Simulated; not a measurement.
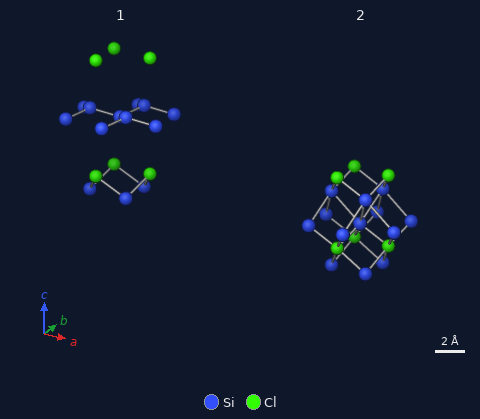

Two geometries of crystalline Si3Cl2 (built on the tetradymite_166 type) (coarse preliminary run), drawn at one scale. One is the start of a relaxation, the other its converged end. The picture is a ball-and-stick view of the atoms within 4.2 Å of the atom that moves most (axes of the conventional cell (3 times the calculation's cell)), seen slightly off an axis. Lengths and directions refer to the drawn axes.

These are results of an electronic-structure code, DFT PBE, scalar-relativistic, plane waves, PAW, not measurements. (plane-wave cutoff 420 eV; k-point mesh 6 × 6 × 6; occupations gaussian; smearing width 0.1 eV; no spin polarisation; cell and atoms relaxed; force threshold 0.04 eV/Å; at most 70 steps)

Question: Which geometry has the lower energy?

Answer: Structure 1 is the relaxed one. Case: anti-tetradymite type (R-3m, No. 166). Over 11 accepted moves (13 points after the start) the energy falls by 931 meV per atom. The largest force component goes from 3.1 to 0.012 eV/Å. The pressure goes from 6.36 to 0.06 GPa. The SCF was repeated twice at an unchanged geometry on a basis and grid sized afresh for the cell, which shifted the energy by 4.9 meV per atom at most. The largest moves relative to the cell, 1.21 Å, are those of Si atoms. Largest moves by element: Si 1.21 Å, Cl 0.81 Å. The drawn cell changes as follows: a = b 3.653 → 3.860 Å (+5.7 %), c 25.400 → 33.593 Å (+32.3 %); the volume changes by +47.7 %. Among the contacts that change: Cl–Si 2.561 → 4.523 Å, Si–Si 3.030 → 2.277 Å, Cl–Si 2.705 → 2.648 Å. Near contacts open: Cl–Si (2.56 → 4.52 Å). The space group stays R-3m (No. 166). Cost: 34 s on 1 thread of Intel(R) Xeon(R) 6975P-C (Granite Rapids), with other jobs on the host, peak memory 0.46 GiB.
